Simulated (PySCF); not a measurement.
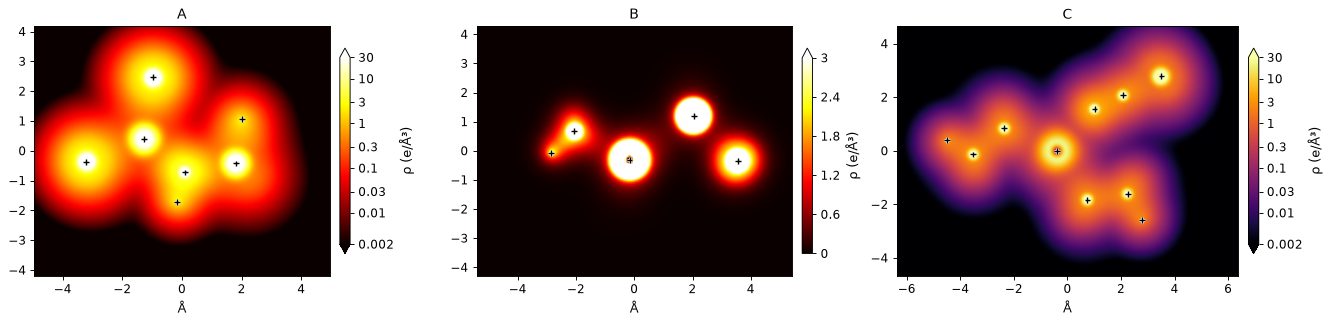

The electron density of 3 systems, each on a plane through atoms (crosses mark nuclei in the plane).

Level of theory: CAM-B3LYP/def2-SVPD, SCF density, gas phase, scalar-relativistic core potentials on the heavy atoms in PySCF.

System 1: AlCl$_{2}$H$_{4}$NSi ((Cl)2Al-NH-SiH3), the plane of atoms Cl2, Al1 and Cl3. Geometry: PBE0-D3(BJ)/def2-SVP.

| atom | x (Å) | y (Å) | z (Å) |
| --- | --- | --- | --- |
| Al | -1.2570 | -0.8076 | -0.8403 |
| Cl | -2.4639 | 0.8224 | -1.3290 |
| Cl | -1.8255 | -2.7303 | -1.4259 |
| N | 0.2437 | -0.5978 | 0.0691 |
| Si | 1.0065 | 0.8502 | 0.6816 |
| H | 0.7625 | -1.4565 | 0.2494 |
| H | 2.3814 | 1.0239 | 0.1174 |
| H | 1.1324 | 0.8224 | 2.1724 |
| H | 0.1528 | 2.0039 | 0.2796 |

System 2: C$_{3}$H$_{9}$Cl$_{3}$GaSb (Ga(SbMe3)Cl3), the plane of atoms Sb2, Ga1 and Cl17. Geometry: PBE0-D3(BJ)/def2-SVP; core potentials replace the inner electrons of Sb.

```xyz
17

Ga   -0.0425   -0.0178   -2.6859
Sb    0.0713   -0.0057   -0.0173
C     1.1666    1.5553    0.9424
C    -1.8791    0.2183    0.8155
C     0.7996   -1.7595    0.9579
H     1.0773    1.4637    2.0334
H     0.7629    2.5220    0.6121
H     2.2217    1.4869    0.6448
H    -2.3065    1.1576    0.4390
H    -2.5020   -0.6186    0.4716
H    -1.8338    0.2323    1.9128
H     0.2175   -2.6210    0.6034
H     1.8549   -1.9064    0.6915
H     0.6979   -1.6575    2.0468
Cl    2.0010   -0.0223   -3.3965
Cl   -1.1615    1.8183   -3.0076
Cl   -1.1737   -1.8462   -3.0035
```

System 3: C$_{5}$H$_{10}$InNS (InEt2(NCS)), the plane of atoms C9, In1 and N16. Geometry: PBE0-D3(BJ)/def2-SVP; core potentials replace the inner electrons of In.

| atom | x (Å) | y (Å) | z (Å) |
| --- | --- | --- | --- |
| In | 0.1560 | -0.2150 | 0.0013 |
| C | 1.9794 | -1.1517 | 0.6699 |
| C | 2.9300 | -0.2900 | 1.4884 |
| H | 2.4611 | -1.5311 | -0.2466 |
| H | 1.6554 | -2.0454 | 1.2285 |
| H | 3.8326 | -0.8536 | 1.7786 |
| H | 3.2726 | 0.5969 | 0.9324 |
| H | 2.4670 | 0.0723 | 2.4197 |
| C | -0.9653 | 1.6332 | -0.0561 |
| C | -2.3343 | 1.4875 | -0.7045 |
| H | -0.3348 | 2.3633 | -0.5907 |
| H | -1.0384 | 1.9976 | 0.9818 |
| H | -2.8640 | 2.4545 | -0.7354 |
| H | -2.2688 | 1.1162 | -1.7384 |
| H | -2.9777 | 0.7802 | -0.1593 |
| N | -1.0014 | -1.6532 | -1.0138 |
| C | -1.9118 | -2.0775 | -1.6594 |
| S | -3.1140 | -2.6675 | -2.5186 |

Q: Which map belongs to which system?

A: Panel A is system 1, AlCl$_{2}$H$_{4}$NSi: the plane holds Al, Cl, N, Si and H. Si–N (1.75 Å): the density is about 1 e/Å³ at the midpoint. Panel B is system 2, C$_{3}$H$_{9}$Cl$_{3}$GaSb: the plane holds Ga, Sb, C, H and Cl. C–Sb (2.13 Å): ρ is about 0.75 e/Å³ halfway. Panel C is system 3, C$_{5}$H$_{10}$InNS: the plane holds In, C, H, N and S. C–N (1.19 Å): the density is about 3.2 e/Å³ at the midpoint.

Timing: 3 timed runs behind this (TDDFT CAM-B3LYP/def2-SVPD; inputs of 9 to 18 atoms) took 63 s to 6.1 min of wall time each, on one thread of Intel Xeon at 2.5 GHz. The hosts were shared with other jobs.
